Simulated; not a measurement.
# EuMoN2: a trial structure relaxed

Aim: relax a trial structure of EuMoN2 and see where it ends.

Program: an electronic-structure code. Level of theory: DFT PBE, scalar-relativistic, plane waves, PAW. These are calculated values, not measurements.

## 1. The structure to begin with

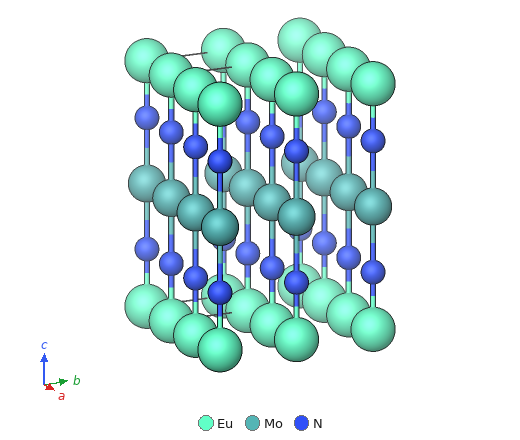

Start, viewed slightly off an axis; europium green, molybdenum teal, nitrogen blue. 3×2×1 cells are drawn. Atoms on the faces are drawn again on the opposite ones.

Structure file:

```
CELL_PARAMETERS angstrom
3.42352 0.00000 0.00000
-1.71176 2.96486 0.00000
0.00000 0.00000 8.06731
ATOMIC_POSITIONS crystal
Eu 0.00000 0.00000 0.00000
Mo 0.00000 0.00000 0.50000
N 0.00000 0.00000 0.23278
N 0.00000 0.00000 0.76722
```

The cell is invented: random cell by space group and Wyckoff sites (P6/mmm, No. 191). Lengths come from tabulated atomic sizes and are only a guess.

## 2. A first look at the guess

Input file input.yaml:

```yaml
crystal:
  lattice:
    - [3.42352146, 0.0, 0.0]
    - [-1.71176073, 2.96485655, 0.0]
    - [0.0, 0.0, 8.06731313]
  atoms:
    - { symbol: Eu, position: [0.0, 0.0, 0.0], spin: 7.0 }
    - { symbol: Mo, position: [0.0, 0.0, 0.5], spin: 1.0 }
    - { symbol: "N", position: [0.0, 0.0, 0.23277553] }
    - { symbol: "N", position: [0.0, 0.0, 0.76722447] }
basis:
  ecutwfc: 420
kpoints:
  mp_grid: { grid: [6, 6, 2] }
hamiltonian:
  xc: pbe
scf:
  occupations: { method: gaussian, width: 0.1 }
  lower_state_search: "off"
output:
  forces: true
  stress: true
  eigenvalues: true
  populations: true
magnetization:
  spin_polarized: true
```

Started as:

```sh
dft run input.yaml --threads 1 --pin off --max-ram 2560MiB --backend cpu --events-out ev --progress --plain --runs-dir out
```

Output (excerpt; [...] marks lines left out):

```text
[...]
SCF converged after 37 iterations
an eigenvalue changed by more than its tolerance at an iteration that met the thresholds in force, so the SCF went on 1 time: the last check found none over its tolerance
Magnetization: 7.4952 μB (24.2476 up, 16.7524 down)
Absolute magnetization: 8.8883 μB (∫|ρ↑−ρ↓|, with the PAW one-centre terms)
Spin contamination: 0.4054 ħ² per cell (⟨S²⟩ above its minimum at these occupations)
Per-site moments (μB) at R_I (Å): [(5.6817526621521175, 0.7746226494235797), (0.7532028028147794, 0.88926068363892), (-0.2710975952093826, 0.7746226494235801), (-0.27109759520938176, 0.7746226494235797)]
Free energy (F): -14483.902238 eV
[...]
--- Forces (eV/Å), atoms counted from 1 ---
  atom   1  Eu     0.00000000    -0.00000000     0.00000000
  atom   2  Mo     0.00000000     0.00000000     0.00000000
  atom   3  N     -0.00000000     0.00000000     5.36417214
  atom   4  N      0.00000000     0.00000000    -5.36417214
[...]
--- Stress (GPa, compression-positive) ---
       -2.356306       0.000000      -0.000000
       -0.000000      -2.356306       0.000000
       -0.000000       0.000000     -18.125478
  P = ⅓ Tr σ = -7.6127 GPa (-76.127 kbar)
--- Band table (eV; the first three rows and the last of 28) ---
[...]
--- Löwdin populations: 4 sites ---
  site symbol       q [e]    m [muB]
     0     Eu     16.9721     6.9466
     1     Mo     13.4317     1.3656
     2      N      5.2328    -0.4289
     3      N      5.2328    -0.4289
  spilling = 0.003184 (of n_electrons = 41.000000)
```

Run time: 15 s. Hardware: 1 thread of Intel Xeon Platinum 8175M at 2.50GHz (Skylake/Cascade Lake), shared host; peak memory 0.43 GiB.

By site:

```
atom  moment in the atom's sphere (μB)  Löwdin electrons
 Eu1                              5.68             16.97
 Mo2                              0.75             13.43
  N3                             -0.27              5.23
  N4                             -0.27              5.23
```

The probe gives pressure -7.6 GPa, largest force 5.36 eV/Å, gap on this mesh none (metal). A cheap, loose relaxation comes first.

[end of part 1 of 3]
